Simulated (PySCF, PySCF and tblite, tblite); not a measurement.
# C5H6N2: conformers and averaged spectra, part 3 of 3

PySCF and tblite. Atoms count from 0. Earlier steps stand in the parts before.

## (15) Couplings, conformer 4: B3LYP/6-31G*+pcJ-1

What the job is given:

```
{"job": {"xc": "B3LYP", "basis": {"default": "6-31G*", "H": "pcJ-1"}, "nuclei": ["H", "F", "P", "Si", "B"], "kind": "j"}, "charge": 0, "multiplicity": 1}
N      4.775543    -0.712104    -0.166549
C      3.671974    -0.402526    -0.254677
C      2.363583    -0.039951    -0.352267
C      1.205853     0.292554    -0.447749
C     -0.182365     0.654695    -0.531567
C     -1.079834    -0.389544     0.152701
N     -2.468341    -0.018905    -0.049706
H     -0.328169     1.631102    -0.058906
H     -0.477564     0.737127    -1.580971
H     -0.920558    -1.363881    -0.317758
H     -0.789530    -0.474213     1.213984
H     -2.688676     0.833886     0.454636
H     -3.086305    -0.747752     0.287089
```

The log of the run:

```text
coarse grid: 11280 points
cycle   1  E = -303.5457193226  dE =  9.881e-01  |g| = 5.368e-01  |ddm| = 5.228e+00
cycle   2  E = -303.3854333932  dE =  1.603e-01  |g| = 9.853e-01  |ddm| = 3.523e+00
cycle   3  E = -303.6006257612  dE = -2.152e-01  |g| = 2.520e-01  |ddm| = 2.747e+00
cycle   4  E = -303.6158288416  dE = -1.520e-02  |g| = 5.950e-02  |ddm| = 4.014e-01
cycle   5  E = -303.6165801301  dE = -7.513e-04  |g| = 2.235e-02  |ddm| = 1.160e-01
cycle   6  E = -303.6166709457  dE = -9.082e-05  |g| = 1.265e-02  |ddm| = 2.907e-02
cycle   7  E = -303.6167092908  dE = -3.835e-05  |g| = 2.264e-03  |ddm| = 1.304e-02
cycle   8  E = -303.6167106050  dE = -1.314e-06  |g| = 4.333e-04  |ddm| = 3.146e-03
final grid: 110256 points
cycle   9  E = -303.5626397025  dE = -2.507e-05  |g| = 5.690e-03  |ddm| = 6.582e-02
cycle  10  E = -303.5626337834  dE =  5.919e-06  |g| = 7.438e-03  |ddm| = 1.313e-02
cycle  11  E = -303.5626467999  dE = -1.302e-05  |g| = 2.156e-03  |ddm| = 8.157e-03
cycle  12  E = -303.5626480303  dE = -1.230e-06  |g| = 4.055e-04  |ddm| = 2.934e-03
cycle  13  E = -303.5626480687  dE = -3.841e-08  |g| = 1.262e-04  |ddm| = 6.492e-04
cycle  14  E = -303.5626480705  dE = -1.771e-09  |g| = 1.019e-04  |ddm| = 3.207e-04
cycle  15  E = -303.5626480727  dE = -2.222e-09  |g| = 1.721e-05  |ddm| = 1.642e-04
cycle  16  E = -303.5626480728  dE = -6.776e-11  |g| = 3.976e-06  |ddm| = 2.799e-05
converged SCF energy = -303.5626480728

Indirect spin-spin couplings (Hz)
  i      j    bonds     total        FC       PSO       DSO        SD
  7 H    8 H    2    -18.740   -18.488     1.942    -2.194         -
  7 H    9 H    3     13.552    14.431     1.953    -2.832         -
  7 H   10 H    3      5.351     5.366     0.348    -0.363         -
  7 H   11 H    4      0.347    -0.096    -0.858     1.302         -
  7 H   12 H    4     -0.805    -0.193     1.516    -2.127         -
  8 H    9 H    3      4.427     4.426     0.361    -0.361         -
  8 H   10 H    3     11.838    12.692     1.962    -2.816         -
  8 H   11 H    4     -0.373    -0.187     0.600    -0.786         -
  8 H   12 H    4     -0.744    -0.158     1.348    -1.933         -
  9 H   10 H    2    -11.131   -10.782     1.765    -2.113         -
  9 H   11 H    3     15.946    17.131     2.568    -3.754         -
  9 H   12 H    3      3.933     4.006     0.460    -0.533         -
 10 H   11 H    3      4.037     4.258     0.554    -0.775         -
 10 H   12 H    3      0.727     1.093     0.800    -1.166         -
 11 H   12 H    2     -9.674    -9.483     4.410    -4.600         -
```

It took 14 s on 1 thread of Arm Neoverse V1, shared host; peak memory 0.76 GiB.

In short: HOMO -6.91 eV, LUMO -0.95 eV; dipole 5.41 D.

## (16) Excited states, conformer 1: CAM-B3LYP/def2-SVPD in cyclohexane

What the job is given:

```
{"job": {"xc": "CAM-B3LYP", "basis": "def2-SVPD", "nstates": 6, "ntriplets": 0, "solvent": "cyclohexane", "kind": "uv"}, "charge": 0, "multiplicity": 1}
N      4.222296     1.066972    -0.896214
C      3.210003     0.583432    -0.645230
C      2.006537     0.018971    -0.353505
C      0.952638    -0.512532    -0.092957
C     -0.341334    -1.061532     0.207035
C     -1.356475     0.055891     0.569062
N     -1.644236     0.996202    -0.485692
H     -0.704763    -1.619000    -0.662836
H     -0.251726    -1.754471     1.047894
H     -2.296672    -0.420281     0.860403
H     -0.976542     0.619027     1.425594
H     -2.015092     0.526691    -1.304580
H     -0.809024     1.501117    -0.761351
```

The log of the run:

```text
coarse grid: 11280 points
cycle   1  E = -303.0766470519  dE =  1.077e+00  |g| = 4.990e-01  |ddm| = 2.839e+01
cycle   2  E = -303.0174615754  dE =  5.919e-02  |g| = 7.550e-01  |ddm| = 5.262e+00
cycle   3  E = -303.1400019662  dE = -1.225e-01  |g| = 8.671e-02  |ddm| = 1.390e+00
cycle   4  E = -303.1412589789  dE = -1.257e-03  |g| = 5.135e-02  |ddm| = 3.117e-01
cycle   5  E = -303.1418186631  dE = -5.597e-04  |g| = 9.960e-03  |ddm| = 2.090e-01
cycle   6  E = -303.1418377741  dE = -1.911e-05  |g| = 5.211e-03  |ddm| = 7.293e-02
cycle   7  E = -303.1418447781  dE = -7.004e-06  |g| = 1.225e-03  |ddm| = 1.713e-02
final grid: 110256 points
cycle   8  E = -303.1964876502  dE = -2.801e-05  |g| = 3.667e-03  |ddm| = 5.001e-01
cycle   9  E = -303.1964864852  dE =  1.165e-06  |g| = 4.364e-03  |ddm| = 3.056e-02
cycle  10  E = -303.1964908980  dE = -4.413e-06  |g| = 6.865e-04  |ddm| = 9.619e-03
cycle  11  E = -303.1964910043  dE = -1.063e-07  |g| = 2.304e-04  |ddm| = 2.302e-03
cycle  12  E = -303.1964910166  dE = -1.224e-08  |g| = 6.511e-05  |ddm| = 1.058e-03
cycle  13  E = -303.1964910174  dE = -8.705e-10  |g| = 2.133e-05  |ddm| = 3.068e-04
converged SCF energy = -303.1964910174

Static polarisability (au): isotropic 84.706, principal 57.819 64.117 132.182

Singlet excitations
state   eV       nm        f      main configurations
  1   5.1482    240.8   0.00014   H-1->L 0.49, H-2->L+1 0.33, H->L+1 0.12
  2   5.3503    231.7   0.00613   H-1->L+1 0.33, H-2->L 0.24, H->L 0.17
  3   5.3536    231.6   0.00085   H-1->L 0.41, H-2->L+1 0.22, H->L+1 0.13
  4   6.1353    202.1   0.06930   H->L 0.67, H-2->L 0.11
  5   6.3683    194.7   0.00302   H->L+1 0.64, H-2->L+1 0.27
  6   6.7577    183.5   0.09612   H->L+2 0.66, H->L+4 0.12
```

Run time: 25 s. Hardware: 1 thread of Arm Neoverse V1, shared host; peak memory 0.9 GiB.

In short: HOMO -8.73 eV, LUMO -0.11 eV; dipole 5.58 D; S1 5.15 eV.

## (17) Excited states, conformer 2: CAM-B3LYP/def2-SVPD in cyclohexane

What the job is given:

```
{"job": {"xc": "CAM-B3LYP", "basis": "def2-SVPD", "nstates": 6, "ntriplets": 0, "solvent": "cyclohexane", "kind": "uv"}, "charge": 0, "multiplicity": 1}
N      4.258924     1.306182     0.020929
C      3.253660     0.749513     0.054847
C      2.058321     0.100123     0.100645
C      1.006271    -0.493474     0.136199
C     -0.275672    -1.142088     0.209169
C     -1.371702    -0.154608     0.642660
N     -1.630615     0.779700    -0.437227
H     -0.532846    -1.539935    -0.775874
H     -0.216966    -1.968383     0.922636
H     -2.293603    -0.713020     0.827537
H     -1.067768     0.327970     1.587721
H     -2.387391     1.408740    -0.195345
H     -0.805003     1.339767    -0.625225
```

The log of the run:

```text
coarse grid: 11280 points
cycle   1  E = -303.0771079558  dE =  1.079e+00  |g| = 4.961e-01  |ddm| = 2.835e+01
cycle   2  E = -303.0190932292  dE =  5.801e-02  |g| = 7.500e-01  |ddm| = 5.139e+00
cycle   3  E = -303.1395915668  dE = -1.205e-01  |g| = 8.692e-02  |ddm| = 1.389e+00
cycle   4  E = -303.1408295248  dE = -1.238e-03  |g| = 5.176e-02  |ddm| = 2.983e-01
cycle   5  E = -303.1414008027  dE = -5.713e-04  |g| = 9.370e-03  |ddm| = 2.050e-01
cycle   6  E = -303.1414172502  dE = -1.645e-05  |g| = 5.036e-03  |ddm| = 7.570e-02
cycle   7  E = -303.1414237766  dE = -6.526e-06  |g| = 1.250e-03  |ddm| = 1.608e-02
final grid: 110256 points
cycle   8  E = -303.1962615980  dE = -2.883e-05  |g| = 3.757e-03  |ddm| = 4.373e-01
cycle   9  E = -303.1962601631  dE =  1.435e-06  |g| = 4.572e-03  |ddm| = 2.542e-02
cycle  10  E = -303.1962650159  dE = -4.853e-06  |g| = 7.265e-04  |ddm| = 9.819e-03
cycle  11  E = -303.1962651348  dE = -1.189e-07  |g| = 2.366e-04  |ddm| = 2.384e-03
cycle  12  E = -303.1962651475  dE = -1.275e-08  |g| = 7.821e-05  |ddm| = 9.783e-04
cycle  13  E = -303.1962651488  dE = -1.247e-09  |g| = 2.940e-05  |ddm| = 3.418e-04
cycle  14  E = -303.1962651490  dE = -2.198e-10  |g| = 1.120e-05  |ddm| = 1.486e-04
converged SCF energy = -303.1962651490

Static polarisability (au): isotropic 84.399, principal 58.410 63.421 131.367

Singlet excitations
state   eV       nm        f      main configurations
  1   5.1645    240.1   0.00003   H-1->L 0.64, H-2->L+1 0.26
  2   5.3777    230.6   0.00169   H-1->L+1 0.46, H-2->L 0.41
  3   5.3901    230.0   0.00053   H-2->L+1 0.57, H-1->L 0.29, H->L+1 0.08
  4   6.1336    202.1   0.02232   H->L 0.81
  5   6.3793    194.4   0.00222   H->L+1 0.86, H-2->L+1 0.11
  6   6.7656    183.3   0.01142   H->L+2 0.60, H->L+4 0.14, H->L+3 0.10
```

Wall time 26 s (1 thread of Arm Neoverse V1, shared host); peak memory 0.86 GiB.

In short: HOMO -8.76 eV, LUMO -0.09 eV; dipole 5.67 D; S1 5.16 eV.

## (18) Excited states, conformer 3: CAM-B3LYP/def2-SVPD in cyclohexane

What the job is given:

```
{"job": {"xc": "CAM-B3LYP", "basis": "def2-SVPD", "nstates": 6, "ntriplets": 0, "solvent": "cyclohexane", "kind": "uv"}, "charge": 0, "multiplicity": 1}
N      4.740348    -0.699152     0.433500
C      3.642955    -0.391793     0.282066
C      2.344322    -0.026941     0.102282
C      1.199319     0.322237    -0.063691
C     -0.178979     0.682326    -0.247228
C     -1.115942    -0.524562     0.020255
N     -2.519381    -0.236680    -0.144925
H     -0.429940     1.499291     0.437963
H     -0.322855     1.037038    -1.273571
H     -0.854862    -1.337639    -0.662370
H     -0.961224    -0.876828     1.043594
H     -2.823183     0.491303     0.492138
H     -2.724965     0.061886    -1.091857
```

The log of the run:

```text
coarse grid: 11280 points
cycle   1  E = -303.0765065931  dE =  1.076e+00  |g| = 4.960e-01  |ddm| = 2.729e+01
cycle   2  E = -303.0182982043  dE =  5.821e-02  |g| = 7.505e-01  |ddm| = 5.277e+00
cycle   3  E = -303.1393208959  dE = -1.210e-01  |g| = 8.550e-02  |ddm| = 1.434e+00
cycle   4  E = -303.1405780837  dE = -1.257e-03  |g| = 4.996e-02  |ddm| = 3.184e-01
cycle   5  E = -303.1411069331  dE = -5.288e-04  |g| = 1.069e-02  |ddm| = 2.311e-01
cycle   6  E = -303.1411295644  dE = -2.263e-05  |g| = 5.195e-03  |ddm| = 6.873e-02
cycle   7  E = -303.1411365437  dE = -6.979e-06  |g| = 1.301e-03  |ddm| = 1.673e-02
final grid: 110256 points
cycle   8  E = -303.1962803083  dE = -2.726e-05  |g| = 3.762e-03  |ddm| = 4.237e-01
cycle   9  E = -303.1962790163  dE =  1.292e-06  |g| = 4.491e-03  |ddm| = 2.739e-02
cycle  10  E = -303.1962837150  dE = -4.699e-06  |g| = 7.055e-04  |ddm| = 1.069e-02
cycle  11  E = -303.1962838259  dE = -1.109e-07  |g| = 2.242e-04  |ddm| = 2.117e-03
cycle  12  E = -303.1962838371  dE = -1.115e-08  |g| = 7.475e-05  |ddm| = 9.010e-04
cycle  13  E = -303.1962838381  dE = -1.079e-09  |g| = 2.491e-05  |ddm| = 3.132e-04
cycle  14  E = -303.1962838383  dE = -1.347e-10  |g| = 9.588e-06  |ddm| = 1.296e-04
converged SCF energy = -303.1962838383

Static polarisability (au): isotropic 86.317, principal 56.837 60.503 141.611

Singlet excitations
state   eV       nm        f      main configurations
  1   5.1448    241.0   0.00000   H-1->L 0.42, H-2->L+1 0.35, H->L+1 0.20
  2   5.3444    232.0   0.00961   H-1->L+1 0.44, H-2->L 0.31, H->L 0.23
  3   5.3481    231.8   0.00064   H-1->L 0.55, H-2->L+1 0.25, H->L+1 0.18
  4   6.4196    193.1   0.08526   H->L+2 0.38, H->L 0.30, H->L+3 0.17
  5   6.7271    184.3   0.32624   H->L 0.45, H->L+2 0.23, H->L+3 0.12
  6   6.7750    183.0   0.00023   H->L+1 0.59, H-2->L+1 0.36
```

Run time: 26 s. Hardware: 1 thread of Arm Neoverse V1, shared host; peak memory 0.92 GiB.

Key values: HOMO -8.72 eV, LUMO -0.05 eV; dipole 6.04 D; S1 5.14 eV.

## (19) Excited states, conformer 4: CAM-B3LYP/def2-SVPD in cyclohexane

What the job is given:

```
{"job": {"xc": "CAM-B3LYP", "basis": "def2-SVPD", "nstates": 6, "ntriplets": 0, "solvent": "cyclohexane", "kind": "uv"}, "charge": 0, "multiplicity": 1}
N      4.775543    -0.712104    -0.166549
C      3.671974    -0.402526    -0.254677
C      2.363583    -0.039951    -0.352267
C      1.205853     0.292554    -0.447749
C     -0.182365     0.654695    -0.531567
C     -1.079834    -0.389544     0.152701
N     -2.468341    -0.018905    -0.049706
H     -0.328169     1.631102    -0.058906
H     -0.477564     0.737127    -1.580971
H     -0.920558    -1.363881    -0.317758
H     -0.789530    -0.474213     1.213984
H     -2.688676     0.833886     0.454636
H     -3.086305    -0.747752     0.287089
```

The log of the run:

```text
coarse grid: 11280 points
cycle   1  E = -303.0780384925  dE =  1.075e+00  |g| = 4.938e-01  |ddm| = 2.928e+01
cycle   2  E = -303.0202426719  dE =  5.780e-02  |g| = 7.476e-01  |ddm| = 5.797e+00
cycle   3  E = -303.1399855664  dE = -1.197e-01  |g| = 8.516e-02  |ddm| = 1.339e+00
cycle   4  E = -303.1411962516  dE = -1.211e-03  |g| = 5.041e-02  |ddm| = 2.871e-01
cycle   5  E = -303.1417342178  dE = -5.380e-04  |g| = 1.017e-02  |ddm| = 2.275e-01
cycle   6  E = -303.1417541122  dE = -1.989e-05  |g| = 5.069e-03  |ddm| = 7.327e-02
cycle   7  E = -303.1417607143  dE = -6.602e-06  |g| = 1.286e-03  |ddm| = 1.662e-02
final grid: 110256 points
cycle   8  E = -303.1965081273  dE = -2.868e-05  |g| = 3.764e-03  |ddm| = 4.725e-01
cycle   9  E = -303.1965066881  dE =  1.439e-06  |g| = 4.577e-03  |ddm| = 2.512e-02
cycle  10  E = -303.1965116022  dE = -4.914e-06  |g| = 6.976e-04  |ddm| = 1.049e-02
cycle  11  E = -303.1965117100  dE = -1.078e-07  |g| = 2.432e-04  |ddm| = 2.365e-03
cycle  12  E = -303.1965117234  dE = -1.344e-08  |g| = 7.375e-05  |ddm| = 8.876e-04
cycle  13  E = -303.1965117244  dE = -1.052e-09  |g| = 2.582e-05  |ddm| = 3.417e-04
cycle  14  E = -303.1965117246  dE = -1.468e-10  |g| = 9.988e-06  |ddm| = 1.264e-04
converged SCF energy = -303.1965117246

Static polarisability (au): isotropic 85.350, principal 56.759 60.537 138.756

Singlet excitations
state   eV       nm        f      main configurations
  1   5.1733    239.7   0.00002   H-1->L 0.59, H-2->L+1 0.30
  2   5.3894    230.1   0.00091   H-1->L+1 0.37, H-2->L 0.37, H-1->L 0.10
  3   5.3957    229.8   0.00059   H-2->L+1 0.49, H-1->L 0.25, H-1->L+1 0.12
  4   6.4827    191.3   0.01713   H->L 0.45, H->L+2 0.27, H->L+3 0.19
  5   6.6624    186.1   0.01325   H->L 0.42, H->L+1 0.21, H->L+3 0.15
  6   6.7795    182.9   0.03135   H->L+1 0.66, H->L+3 0.11, H->L+2 0.11
```

Wall time 26 s (1 thread of Arm Neoverse V1, shared host); peak memory 0.92 GiB.

This run: HOMO -8.82 eV, LUMO -0.02 eV; dipole 6.16 D; S1 5.17 eV.

## (20) The ensemble: properties at mPW1PW91/pcSseg-1 in cyclohexane

What the job is given:

```
{"job": {"study": "conf", "smiles": "N#CC#CCCN", "search": {"seed": 3632, "n_embed": 90, "ff_keep": 18, "window": 3.0, "nmax": 4, "temps": [200, 250, 298.15, 350, 400], "t_ref": 298.15, "order": 0.001}, "level": {"nmr": {"xc": "mPW1PW91", "basis": "pcSseg-1", "solvent": "cyclohexane"}, "sp": {"xc": "PBE0", "basis": "def2-SVP", "solvent": "cyclohexane"}, "j": {"xc": "B3LYP", "basis": {"default": "6-31G*", "H": "pcJ-1"}, "nuclei": ["H", "F", "P", "Si", "B"]}, "uv": {"xc": "CAM-B3LYP", "basis": "def2-SVPD", "nstates": 6, "ntriplets": 0, "solvent": "cyclohexane"}}, "kind": "conf"}, "charge": 0, "multiplicity": 1}
N      4.222296     1.066972    -0.896214
C      3.210003     0.583432    -0.645230
C      2.006537     0.018971    -0.353505
C      0.952638    -0.512532    -0.092957
C     -0.341334    -1.061532     0.207035
C     -1.356475     0.055891     0.569062
N     -1.644236     0.996202    -0.485692
H     -0.704763    -1.619000    -0.662836
H     -0.251726    -1.754471     1.047894
H     -2.296672    -0.420281     0.860403
H     -0.976542     0.619027     1.425594
H     -2.015092     0.526691    -1.304580
H     -0.809024     1.501117    -0.761351
```

The log of the run:

```text
conformer  sym    E(xTB)   E(DFT)   G(298.15 K)  weight  dipole/D
    1     C1      0.000    0.000    0.000   0.5236    5.329
    2     C1      0.708    0.676    0.589   0.1936    5.450
    3     Cs      0.283    0.385    0.829   0.1292    6.079
    4     C1      1.009    0.833    0.727   0.1535    6.139

mean shielding (ppm) by class
class atoms           200 K      250 K   298.15 K      350 K      400 K
  0 N  0            -24.347    -24.354    -24.357    -24.358    -24.359
  1 C  1             73.815     73.807     73.801     73.797     73.794
  2 C  2            123.093    123.165    123.213    123.252    123.279
  3 C  3             91.915     92.003      92.06     92.102     92.131
  4 C  4            158.639    158.862     159.02    159.148    159.241
  5 C  5            139.042    139.021    139.008    138.999    138.993
  6 N  6            229.766    229.671    229.615    229.576    229.551
  7 H  7,8           29.213     29.202     29.193     29.187     29.182
  8 H  9,10          28.621     28.612     28.605       28.6     28.596
  9 H  11,12         30.762     30.767     30.769     30.772     30.773
```

The search (ETKDG and KDG, MMFF94s, GFN2-xTB) embedded 90 structures, kept 5 distinct ones after the force field and 5 after xTB; 4 were carried on (window 3.0 kcal/mol at the search's own energies). Energies: PBE0/def2-SVP in cyclohexane with D3(BJ).

The conformers at 298 K:

```csv
no.,group,mirror pair,ΔE xTB,ΔE DFT,ΔG,weight (%),μ (D),C3–C4–C5–N6 (°),C4–C5–N6–H11 (°),"A, B, C (GHz)"
1,C1,yes,0.00,0.00,0.00,52.4,5.33,63,59,"7.59, 1.10, 1.00"
2,C1,yes,0.71,0.68,0.59,19.4,5.45,71,177,"7.90, 1.09, 0.99"
3,Cs,no,0.28,0.39,0.83,12.9,6.08,180,-60,"18.05, 0.85, 0.82"
4,C1,yes,1.01,0.83,0.73,15.4,6.14,-176,-68,"18.75, 0.85, 0.82"
```

Energies in kcal/mol. ΔG holds xTB vibrations and rotation, symmetry numbers and mirror pairs.

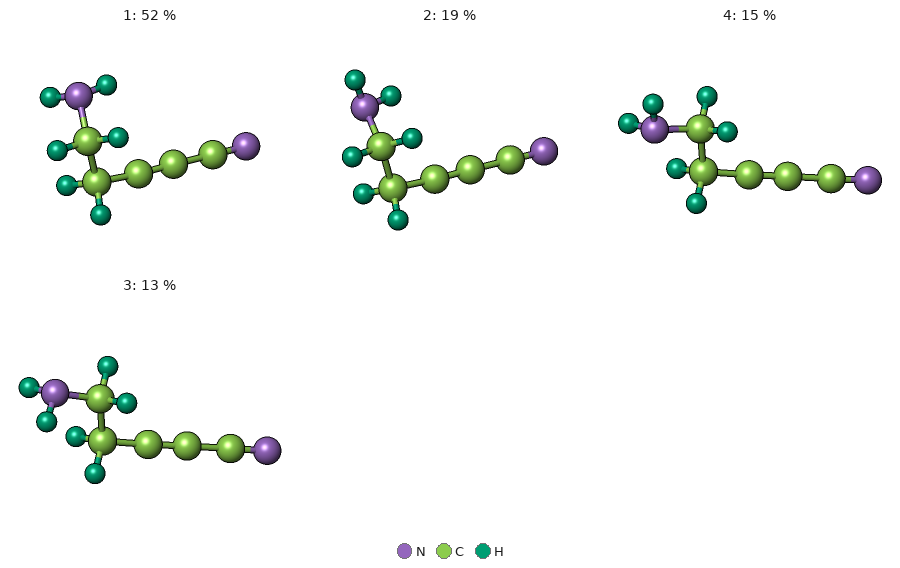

Conformers, most populated first.

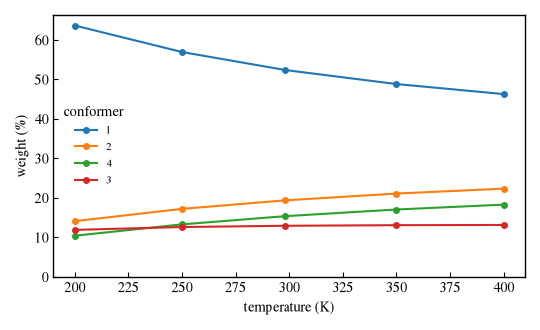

Weights against temperature.

How the weights hang on the way they are made:

```csv
scheme,1,2,4,3,mean μ (D)
DFT free energy,52,19,15,13,5.57
"DFT energy, symmetry counted",55,18,13,14,5.57
DFT energy alone,48,15,12,25,5.63
"xTB energy, symmetry counted",56,17,10,17,5.56
xTB free energy,54,19,12,16,5.57
lowest conformer only,100,0,0,0,5.33
equal weights,25,25,25,25,5.75
conformers found from three starts alone,0,41,32,27,5.84
```

Shifts against references run at the same level (¹H TMS 31.75, ¹³C TMS 186.4 ppm of shielding), by class of atoms, at 298 K:

```csv
atoms,environment,no. 1,no. 2,no. 4,average
C1,nitrile carbon,112.6,112.6,112.7,112.6
C3,alkyne carbon,95.2,95.3,92.9,94.4
C2,alkyne carbon,63.7,62.9,62.3,63.2
C5,sp3 CH2 bonded to N,47.2,46.9,47.9,47.4
C4,propargylic sp3 CH2,28.7,25.0,24.8,27.4
"H9, H10",hydrogen on an sp3 CH2 bonded to N,3.09,3.23,3.25,3.15
"H7, H8",hydrogen on a propargylic sp3 CH2,2.50,2.74,2.63,2.56
"H11, H12",hydrogen on an amine nitrogen,1.02,1.07,0.87,0.99
N0,nitrile nitrogen,-24.2 (σ),-24.4 (σ),-24.1 (σ),-24.4 (σ)
N6,amine nitrogen,230.7 (σ),230.7 (σ),228.9 (σ),229.6 (σ)
```

Couplings (Hz, B3LYP/6-31G*+pcJ-1; one pair named for each class), from conformers that hold 100 % of the weight:

```csv
pair,bonds,no. 1,no. 2,no. 4,average
H7–H8,2,-19.0,-19.0,-18.7,-18.8
H9–H10,2,-14.6,-10.7,-11.1,-13.3
H11–H12,2,-8.4,-9.7,-9.7,-8.8
H9–H11,3,9.6,5.9,6.2,8.3
H7–H10,3,7.5,8.7,4.9,7.0
H7–H9,3,3.1,2.3,12.7,5.5
```

Effective distances for nuclear Overhauser effects, ⟨r⁻⁶⟩^(−1/6) over all pairs of two classes (Å): H9···H11 2.53; H7···H9 2.60; H7···H11 3.02.

Lowest and brightest singlet by conformer (CAM-B3LYP/def2-SVPD in cyclohexane): no. 1 5.15 and 6.76 eV; no. 2 5.16 and 6.13 eV; no. 4 5.17 and 6.78 eV; no. 3 5.14 and 6.73 eV.

## (21) Summary of results

What follows sums up all 3 parts.

| quantity | value |
| --- | --- |
| conformers | 4; the first in weight is no. 1 (C1), 52 % at 298 K |
| root-mean-square dipole | 5.58 D |
| averaged ¹³C shifts (mPW1PW91/pcSseg-1 in cyclohexane) | 112.6, 94.4, 63.2, 47.4, 27.4 ppm |
| averaged ¹H shifts (mPW1PW91/pcSseg-1 in cyclohexane) | 3.15, 2.56, 0.99 ppm |

In words: At 298 K conformer 1 holds 52 % of the ensemble (64 % at 200 K, 46 % at 400 K). Among conformers over 5 %, C4 differs by 4.2 ppm, while the average moves by 0.6 ppm from 200 to 400 K. Among vicinal couplings, H7–H9 differs most between the conformers listed (3.1 for no. 1, 2.3 for no. 2, 12.7 for no. 4; average 5.5 Hz). Protons on O, N, S or Se exchange and bind to solvent, so their values hold for the lone molecule only.
